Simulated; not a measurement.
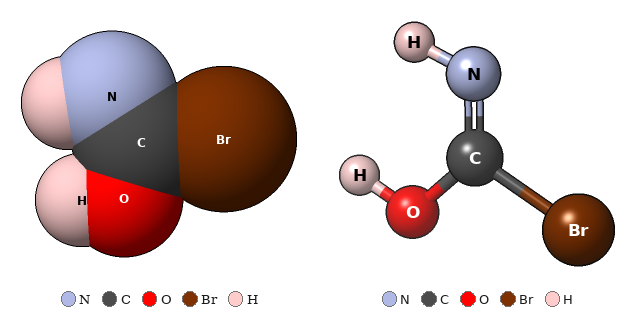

Both panels show the same species.

**Give the formula.**

CH₂BrNO, 6 atoms: 1 carbon, 2 hydrogen, 1 bromine, 1 nitrogen and 1 oxygen.

**Count the bonded pairs by element.**

1 C–N, 1 C–O, 1 C–Br, 1 N–H, 1 O–H.

**How many sets of symmetry-equivalent atoms are there?**

6: 1 N, 1 C, 1 O, 1 Br, 1 H, 1 H.

The parts below concern this one geometry. Atoms keep their numbers from picture to picture. Computed geometry: PBE0-D4/def2-TZVP optimisation.

### Electronic properties

Properties computed with RKS r2SCAN-D4/def2-TZVPP.

**What is the HOMO energy (Kohn–Sham orbital)?**

−7.14 eV.

**What is the HOMO–LUMO gap?**

6.18 eV.

**Estimate the dipole moment.**

3.10 D.

### Charges

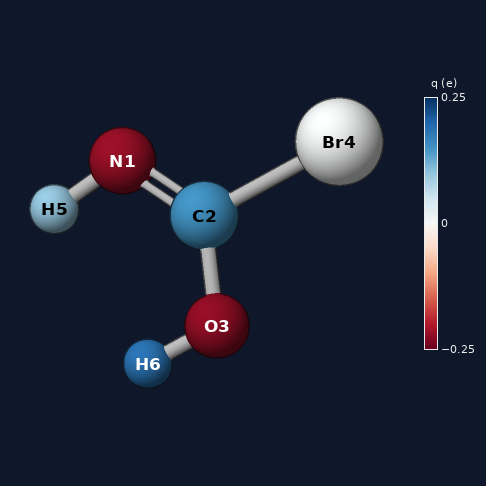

Atoms are coloured by their Mulliken charges. Method: RKS ωB97M-V/def2-TZVPP.

**Which atom carries the highest charge (most positive or least negative)?**

H6 (0.18 e).

**And the lowest?**

N1, O3 (−0.22 e).

List the Mulliken charges.

| atom | value (e) |
| --- | --- |
| N1 | −0.22 |
| C2 | 0.15 |
| O3 | −0.22 |
| Br4 | 0.00 |
| H5 | 0.10 |
| H6 | 0.18 |

### Vibrations

Harmonic vibrations computed with RKS PBE0-D4/def2-TZVP at a stationary point of the same level.

**How many vibrational modes are there, and where do they lie?**

12 modes: 355, 406, 411, 593, 662, 806, 1046, 1134, 1354, 1757, 3502, 3797 cm⁻¹.

### Thermal motion

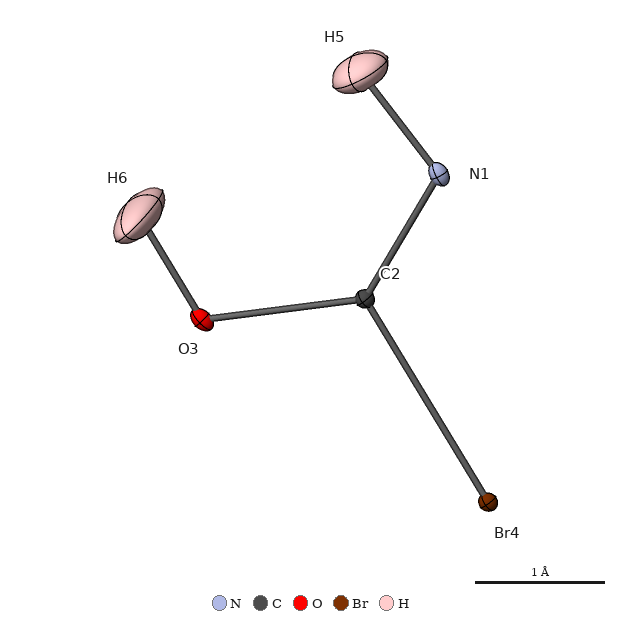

Displacement ellipsoids at the 50 % level, from the internal vibrations of the free molecule (harmonic, no overall translation or rotation; no half-axis is drawn under 0.075 Å). Vibrations computed with RKS PBE0-D4/def2-TZVP. Temperature: 600 K.

List U_eq and the three principal root-mean-square amplitudes for each kind of atom.

```
atom  U_eq (Å²)   rms amplitudes (Å)
  N1     0.0020  0.021, 0.035, 0.065
  C2     0.0024  0.045, 0.046, 0.055
  O3     0.0021  0.023, 0.034, 0.067
 Br4    0.00018  0.003, 0.011, 0.020
  H5     0.0208  0.090, 0.153, 0.176
  H6     0.0363  0.088, 0.140, 0.285
```

Mulliken values depend strongly on the basis set and can even reverse the polarity of a bond.

Wall time of the runs with 6 atoms in the input: r2SCAN-D4/def2-TZVPP single point, 3.9 s; wB97M-V/def2-TZVPP single point, 8 s; PBE0-D4/def2-TZVP relaxation, 19 s; PBE0-D4/def2-TZVP vibrational analysis, 67 s. They ran on 2 threads of Arm Neoverse V2. Launch command: `dft run in.yaml --threads 2 --pin off --events-out ev --progress --plain --max-ram 4352MiB`. The times give a sense of scale, and aren't a controlled comparison. The hosts were shared, so the times are rough. The program was a development build.
